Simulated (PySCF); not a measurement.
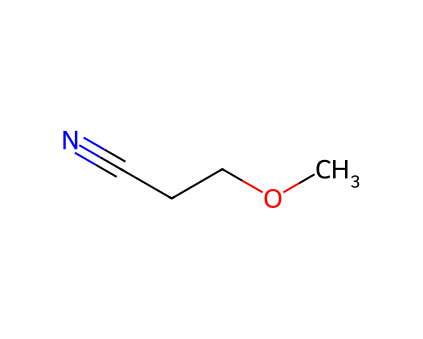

Structural formula above. The computed structure is the end point of a PBE0-D3(BJ)/def2-SVP optimisation. No frequency run is at hand to confirm it as a minimum.

Describe the 3D structure.

It has 13 atoms: 4 carbon, 7 hydrogen, 1 nitrogen and 1 oxygen (C₄H₇NO). As SMILES it reads `COCCC#N`. It has no ring. Among its groups: ether, nitrile. Coordination: 3 C tetrahedral; 1 O bent; 1 C linear.

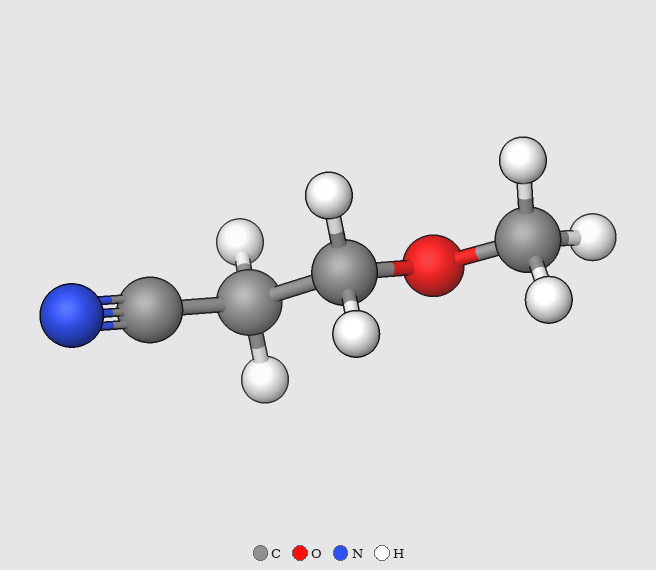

Time and hardware: the PBE0-D3(BJ)/def2-SVP geometry optimisation behind this (13 atoms in its input) took 18 s of wall time on one thread (processor not recorded).
